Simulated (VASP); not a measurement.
## Run report: Sn3TeS2, geometry relaxation (part 1 of 4)

System: Sn3TeS2 (P6/mmm, 6 atoms in the cell).
Method: Kohn-Sham DFT of a periodic cell, PBE, VASP PAW PBE potentials, recommended, no spin polarisation (VASP 6.6.1).

The structure was built on a prototype by a generator; it need not be a known phase.

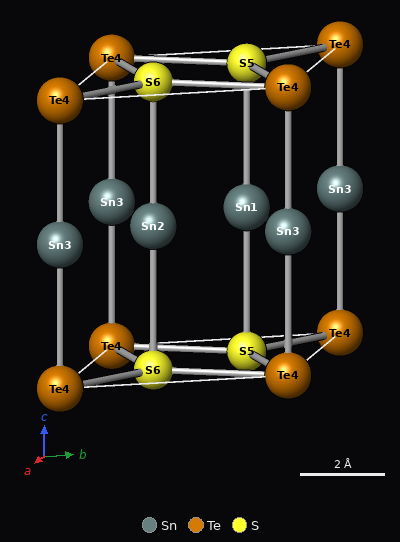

Fig. 1: The starting structure (ball-and-stick view of the cell of the calculation, seen slightly off an axis; atoms are numbered from 1 in the order of the input). An atom can appear more than once, as a periodic image.

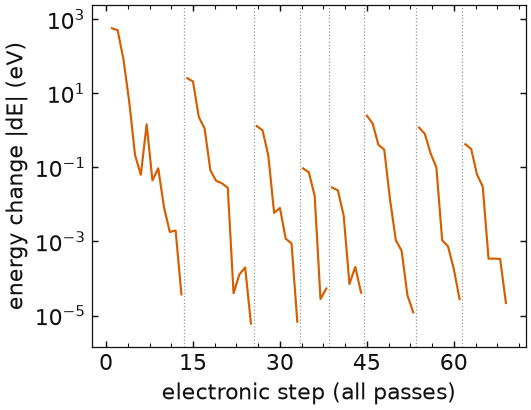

Fig. 2: Convergence of the self-consistent field: energy change |dE| against the electronic step. Each stretch between dotted lines is the SCF of one geometry step of a relaxation. The 8 ionic steps take 5 to 13 electronic steps each. The density is held fixed in the first few steps, and dE rises again when its update begins.

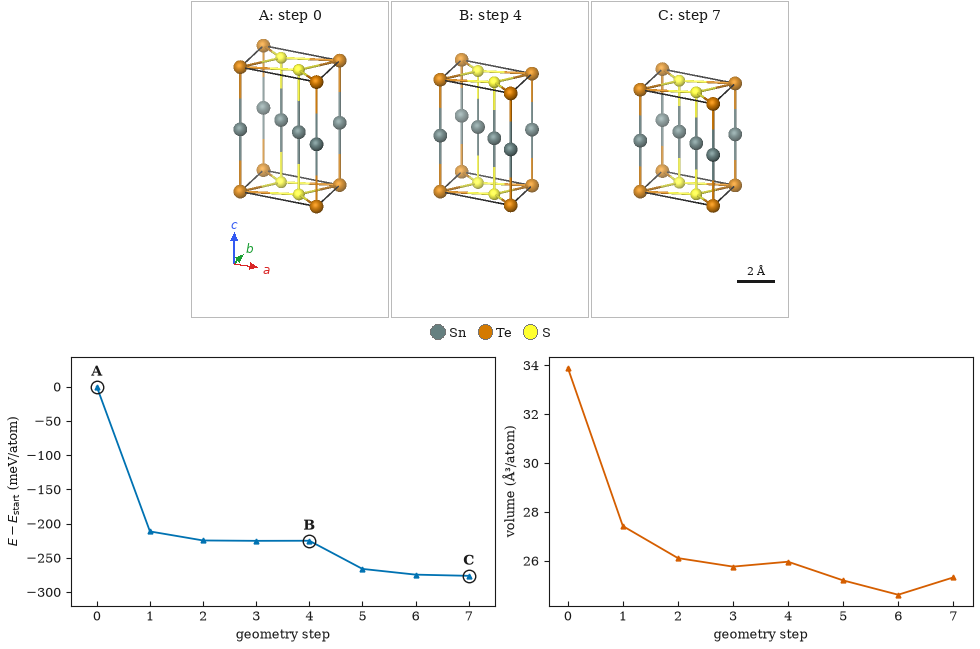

Fig. 3: Frames of the relaxation (ball-and-stick view of the cell of the calculation, seen slightly off an axis) above the curves, on which the letters mark them (steps are counted from 0).

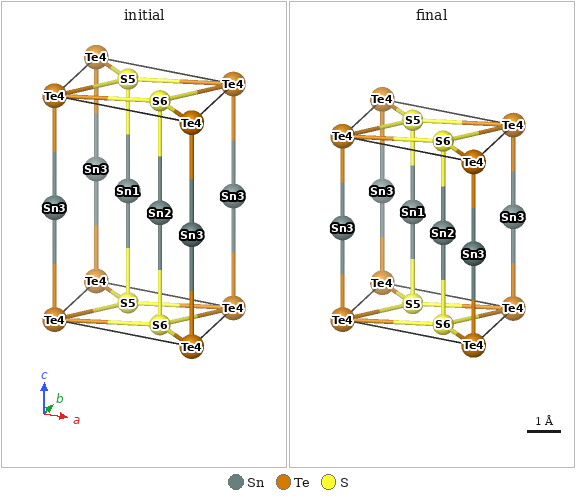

Fig. 4: Before (left) and after (right) the relaxation, at one scale (ball-and-stick view of the cell of the calculation, seen slightly off an axis). No atom moves by more than 0.005 Å relative to the cell. Cell: a = b 5.767 → 5.507 Å (−4.5 %), c 7.062 → 5.785 Å (−18.1 %). Volume −25.3 %. Distances before and after: Sn3–Te4 3.531 → 2.892 Å, Sn1–S5 3.531 → 2.892 Å, Te4–S5 3.329 → 3.179 Å. The space group stays P6/mmm (No. 191). Over 7 geometry steps the energy falls by 276 meV per atom. All forces vanish by symmetry, so only the cell relaxes. (Atoms are counted from 1 in the order of the input.)

The input and output of the run follow.

## INCAR
```
SYSTEM = Sn3TeS2
  PREC = Normal
  ENCUT = 520
  EDIFF = 1E-4
  ISMEAR = 0
  SIGMA = 0.15
  LREAL = .FALSE.
  LASPH = .TRUE.
  NELM = 60
  ALGO = Fast
  ISIF = 3
  LWAVE = .FALSE.
  LCHARG = .FALSE.
  GGA = PE
  IBRION = 2
  NSW = 24
  EDIFFG = -0.08
```

## KPOINTS
```
regular mesh
0
G
  3 3 2
  0 0 0
```

## POSCAR
```
Sn3TeS2
1.0
    5.7666124300      0.0000000000      0.0000000000
   -2.8833062200      4.9940328600      0.0000000000
    0.0000000000      0.0000000000      7.0623393700
Sn Te S
3 1 2
Direct
    0.3333333300      0.6666666700      0.5000000000
    0.6666666700      0.3333333300      0.5000000000
    0.0000000000      0.0000000000      0.5000000000
    0.0000000000      0.0000000000      0.0000000000
    0.3333333300      0.6666666700      0.0000000000
    0.6666666700      0.3333333300      0.0000000000
```

Command:
```bash
cat potpaw_PBE.64/Sn_d/POTCAR potpaw_PBE.64/Te/POTCAR potpaw_PBE.64/S/POTCAR > POTCAR
mpirun -np 1 vasp_std > vasp.out
```

## OSZICAR
```
N       E                     dE             d eps       ncg     rms          rms(c)
DAV:   1     0.570656664191E+03    0.57066E+03   -0.27689E+04   436   0.192E+03
DAV:   2     0.676812554297E+02   -0.50298E+03   -0.49445E+03   448   0.505E+02
DAV:   3    -0.145670323817E+02   -0.82248E+02   -0.80299E+02   524   0.182E+02
DAV:   4    -0.203775394145E+02   -0.58105E+01   -0.56137E+01   500   0.470E+01
DAV:   5    -0.205919166821E+02   -0.21438E+00   -0.21029E+00   596   0.913E+00    0.763E+00
RMM:   6    -0.205288798648E+02    0.63037E-01   -0.34396E+00   454   0.654E+00    0.652E+00
RMM:   7    -0.190712694592E+02    0.14576E+01   -0.64059E-01   467   0.344E+00    0.348E+00
RMM:   8    -0.191158713716E+02   -0.44602E-01   -0.29142E-01   481   0.185E+00    0.259E+00
RMM:   9    -0.190213289301E+02    0.94542E-01   -0.54678E-02   469   0.115E+00    0.117E+00
RMM:  10    -0.190129930157E+02    0.83359E-02   -0.24148E-02   490   0.791E-01    0.591E-01
RMM:  11    -0.190148003662E+02   -0.18074E-02   -0.71759E-03   492   0.423E-01    0.238E-01
RMM:  12    -0.190128212849E+02    0.19791E-02   -0.17772E-03   441   0.208E-01    0.914E-02
RMM:  13    -0.190127839753E+02    0.37310E-04   -0.52850E-04   360   0.112E-01
   1 F= -.19012784E+02 E0= -.18944563E+02  d E =-.190128E+02
       N       E                     dE             d eps       ncg     rms          rms(c)
DAV:   1    -0.446768989590E+02   -0.25664E+02   -0.46605E+02   508   0.178E+02    0.306E+01
RMM:   2    -0.238137848836E+02    0.20863E+02   -0.56362E+01   462   0.675E+01    0.107E+01
RMM:   3    -0.215133416221E+02    0.23004E+01   -0.74680E+00   476   0.174E+01    0.649E+00
RMM:   4    -0.203862672779E+02    0.11271E+01   -0.23265E+00   495   0.837E+00    0.300E+00
RMM:   5    -0.203029010298E+02    0.83366E-01   -0.60173E-01   537   0.459E+00    0.252E+00
RMM:   6    -0.203462294978E+02   -0.43328E-01   -0.10830E-01   525   0.222E+00    0.213E+00
RMM:   7    -0.203089784837E+02    0.37251E-01   -0.52701E-02   520   0.133E+00    0.100E+00
RMM:   8    -0.202808286145E+02    0.28150E-01   -0.41362E-02   503   0.128E+00    0.323E-01
RMM:   9    -0.202808688071E+02   -0.40193E-04   -0.62583E-03   561   0.460E-01    0.355E-01
RMM:  10    -0.202809974931E+02   -0.12869E-03   -0.18416E-03   544   0.305E-01    0.651E-01
RMM:  11    -0.202807979824E+02    0.19951E-03   -0.53866E-04   388   0.190E-01    0.352E-01
RMM:  12    -0.202808040808E+02   -0.60984E-05   -0.15740E-04   260   0.873E-02
   2 F= -.20280804E+02 E0= -.20226892E+02  d E =-.126802E+01
       N       E                     dE             d eps       ncg     rms          rms(c)
DAV:   1    -0.215868272674E+02   -0.13060E+01   -0.27301E+01   548   0.536E+01    0.646E+00
RMM:   2    -0.205846194359E+02    0.10022E+01   -0.18712E+00   484   0.127E+01    0.276E+00
RMM:   3    -0.203760438646E+02    0.20858E+00   -0.66493E-01   473   0.711E+00    0.888E-01
RMM:   4    -0.203701419695E+02    0.59019E-02   -0.11355E-01   512   0.186E+00    0.641E-01
RMM:   5    -0.203621184945E+02    0.80235E-02   -0.18407E-02   543   0.981E-01    0.470E-01
RMM:   6    -0.203609275336E+02    0.11910E-02   -0.44688E-03   567   0.463E-01    0.349E-01
RMM:   7    -0.203600417060E+02    0.88583E-03   -0.17341E-03   482   0.364E-01    0.544E-02
RMM:   8    -0.203600348743E+02    0.68316E-05   -0.60218E-04   389   0.168E-01
   3 F= -.20360035E+02 E0= -.20308082E+02  d E =-.134725E+01
       N       E                     dE             d eps       ncg     rms          rms(c)
DAV:   1    -0.204539107306E+02   -0.93869E-01   -0.21013E+00   544   0.157E+01    0.172E+00
RMM:   2    -0.203802633635E+02    0.73647E-01   -0.13013E-01   489   0.346E+00    0.750E-01
RMM:   3    -0.203634176926E+02    0.16846E-01   -0.56030E-02   478   0.214E+00    0.155E-01
RMM:   4    -0.203633897157E+02    0.27977E-04   -0.72470E-03   540   0.511E-01    0.138E-01
RMM:   5    -0.203633358105E+02    0.53905E-04   -0.98235E-04   489   0.251E-01
   4 F= -.20363336E+02 E0= -.20311327E+02  d E =-.135055E+01
       N       E                     dE             d eps       ncg     rms          rms(c)
DAV:   1    -0.203919042784E+02   -0.28515E-01   -0.70863E-01   548   0.928E+00    0.102E+00
RMM:   2    -0.203678031777E+02    0.24101E-01   -0.43432E-02   490   0.204E+00    0.454E-01
RMM:   3    -0.203627580811E+02    0.50451E-02   -0.19173E-02   482   0.130E+00    0.122E-01
RMM:   4    -0.203626868555E+02    0.71226E-04   -0.28847E-03   507   0.313E-01    0.986E-02
RMM:   5    -0.203624809749E+02    0.20588E-03   -0.50116E-04   354   0.164E-01    0.562E-02
RMM:   6    -0.203624393684E+02    0.41606E-04   -0.10455E-04   236   0.791E-02
   5 F= -.20362439E+02 E0= -.20310620E+02  d E =-.134966E+01
       N       E                     dE             d eps       ncg     rms          rms(c)
DAV:   1    -0.228584109250E+02   -0.24959E+01   -0.59411E+01   464   0.488E+01    0.706E+00
RMM:   2    -0.213302011946E+02    0.15282E+01   -0.35062E+00   472   0.135E+01    0.429E+00
RMM:   3    -0.209248185745E+02    0.40538E+00   -0.60174E-01   485   0.494E+00    0.279E+00
RMM:   4    -0.206213176295E+02    0.30350E+00   -0.85292E-01   498   0.582E+00    0.942E-01
RMM:   5    -0.206076926506E+02    0.13625E-01   -0.96313E-02   504   0.227E+00    0.519E-01
RMM:   6    -0.206087734029E+02   -0.10808E-02   -0.25723E-02   527   0.107E+00    0.277E-01
RMM:   7    -0.206093338088E+02   -0.56041E-03   -0.64203E-03   588   0.501E-01    0.788E-02
RMM:   8    -0.206093694256E+02   -0.35617E-04   -0.10731E-03   434   0.183E-01    0.387E-02
RMM:   9    -0.206093816111E+02   -0.12186E-04   -0.22496E-04   287   0.962E-02
   6 F= -.20609382E+02 E0= -.20560395E+02  d E =-.246942E+00
       N       E                     dE             d eps       ncg     rms          rms(c)
DAV:   1    -0.218036651255E+02   -0.11943E+01   -0.33726E+01   476   0.382E+01    0.528E+00
RMM:   2    -0.209981806713E+02    0.80548E+00   -0.19417E+00   477   0.107E+01    0.311E+00
RMM:   3    -0.207586166170E+02    0.23956E+00   -0.39895E-01   482   0.379E+00    0.165E+00
RMM:   4    -0.206596537499E+02    0.98963E-01   -0.20508E-01   470   0.268E+00    0.527E-01
RMM:   5    -0.206585793791E+02    0.10744E-02   -0.53860E-02   504   0.141E+00    0.368E-01
RMM:   6    -0.206593195265E+02   -0.74015E-03   -0.12799E-02   580   0.691E-01    0.183E-01
RMM:   7    -0.206595032691E+02   -0.18374E-03   -0.26537E-03   518   0.281E-01    0.833E-02
RMM:   8    -0.206595310425E+02   -0.27773E-04   -0.48215E-04   309   0.127E-01
   7 F= -.20659531E+02 E0= -.20607460E+02  d E =-.297092E+00
       N       E                     dE             d eps       ncg     rms          rms(c)
DAV:   1    -0.210807871950E+02   -0.42128E+00   -0.98149E+00   556   0.354E+01    0.382E+00
RMM:   2    -0.207663207031E+02    0.31447E+00   -0.60497E-01   478   0.738E+00    0.161E+00
RMM:   3    -0.207013616618E+02    0.64959E-01   -0.16886E-01   481   0.372E+00    0.106E+00
RMM:   4    -0.206710765851E+02    0.30285E-01   -0.96222E-02   504   0.252E+00    0.258E-01
RMM:   5    -0.206707334924E+02    0.34309E-03   -0.14303E-02   544   0.887E-01    0.248E-01
RMM:   6    -0.206703886343E+02    0.34486E-03   -0.33338E-03   536   0.408E-01    0.179E-01
RMM:   7    -0.206700491814E+02    0.33945E-03   -0.71171E-04   439   0.259E-01    0.327E-02
RMM:   8    -0.206700273305E+02    0.21851E-04   -0.28892E-04   269   0.145E-01
   8 F= -.20670027E+02 E0= -.20613358E+02  d E =-.104963E-01
```

## Parts of OUTCAR
```
SYSTEM = Sn3TeS2
   PREC = Normal
   ENCUT = 520
   EDIFF = 1E-4
   ISMEAR = 0
   LREAL = .FALSE.
   LASPH = .TRUE.
   NELM = 60
   ISIF = 3
   GGA = PE
   IBRION = 2
   NSW = 24
   EDIFFG = -0.08

 ion  position               nearest neighbor table
   1  0.333  0.667  0.500-   2 3.33   2 3.33   3 3.33   3 3.33   3 3.33   2 3.33
   2  0.667  0.333  0.500-   1 3.33   1 3.33   3 3.33   3 3.33   3 3.33   1 3.33
   3  0.000  0.000  0.500-   1 3.33   2 3.33   2 3.33   1 3.33   2 3.33   1 3.33   4 3.53   4 3.53

   4  0.000  0.000  0.000-   3 3.53   3 3.53
   5  0.333  0.667  0.000-
   6  0.667  0.333  0.000-

  LATTYP: Found a hexagonal cell.
 ALAT       =     5.7666124300
 C/A-ratio  =     1.2246946462

  Lattice vectors:

 A1 = (   5.7666124300,   0.0000000000,   0.0000000000)
 A2 = (  -2.8833062200,   4.9940328600,   0.0000000000)
 A3 = (   0.0000000000,   0.0000000000,   7.0623393700)

Analysis of symmetry for initial positions (statically):
=====================================================================
 Subroutine PRICEL returns:
 Original cell was already a primitive cell.

 Routine SETGRP: Setting up the symmetry group for a
 hexagonal supercell.

 Subroutine GETGRP returns: Found 24 space group operations
 (whereof 24 operations were pure point group operations)
 out of a pool of 24 trial point group operations.

The static configuration has the point symmetry D_6h.

Analysis of symmetry for dynamics (positions and initial velocities):
=====================================================================
 Subroutine PRICEL returns:
 Original cell was already a primitive cell.

 Routine SETGRP: Setting up the symmetry group for a
 hexagonal supercell.

 Subroutine GETGRP returns: Found 24 space group operations
 (whereof 24 operations were pure point group operations)
 out of a pool of 24 trial point group operations.

The dynamic configuration has the point symmetry D_6h.

 Subroutine INISYM returns: Found 24 space group operations
 (whereof 24 operations are pure point group operations),
 and found     1 'primitive' translations

----------------------------------------------------------------------------------------

                                     Primitive cell

  volume of cell :     203.3859

  direct lattice vectors                    reciprocal lattice vectors
     5.766612430  0.000000000  0.000000000     0.173412036  0.100119486  0.000000000
    -2.883306220  4.994032860  0.000000000     0.000000000  0.200238971  0.000000000
     0.000000000  0.000000000  7.062339370     0.000000000  0.000000000  0.141596141

  length of vectors
     5.766612430  5.766612434  7.062339370     0.200238971  0.200238971  0.141596141

  position of ions in fractional coordinates (direct lattice)
     0.333333330  0.666666670  0.500000000
     0.666666670  0.333333330  0.500000000
     0.000000000  0.000000000  0.500000000
     0.000000000  0.000000000  0.000000000
     0.333333330  0.666666670  0.000000000
     0.666666670  0.333333330  0.000000000

  ion indices of the primitive-cell ions
   primitive index   ion index
                 1           1
                 2           2
                 3           3
                 4           4
                 5           5
                 6           6

----------------------------------------------------------------------------------------

 KPOINTS: regular mesh

Automatic generation of k-mesh.
 Grid dimensions read from file:
 generate k-points for:    3    3    2

 Generating k-lattice:

  Cartesian coordinates                     Fractional coordinates (reciprocal lattice)
     0.057804012  0.033373162  0.000000000     0.333333333 -0.000000000  0.000000000
     0.000000000  0.066746324  0.000000000     0.000000000  0.333333333  0.000000000
     0.000000000  0.000000000  0.070798070     0.000000000  0.000000000  0.500000000

  Length of vectors
     0.066746324  0.066746324  0.070798070

  Shift w.r.t. Gamma in fractional coordinates (k-lattice)
     0.000000000  0.000000000  0.000000000

 Subroutine IBZKPT returns following result:
 ===========================================

 Found      6 irreducible k-points:

 Following reciprocal coordinates:
            Coordinates               Weight
  0.000000  0.000000  0.000000      1.000000
  0.333333  0.000000  0.000000      6.000000
  0.333333  0.333333  0.000000      2.000000
  0.000000  0.000000  0.500000      1.000000
  0.333333  0.000000  0.500000      6.000000
  0.333333  0.333333  0.500000      2.000000
```

The PBE cell relaxation behind this (6 atoms in its input) needed 1.7 min (wall time) on one MPI rank of Intel Xeon Platinum 8559C (Emerald Rapids). The host was shared, so the time is rough.
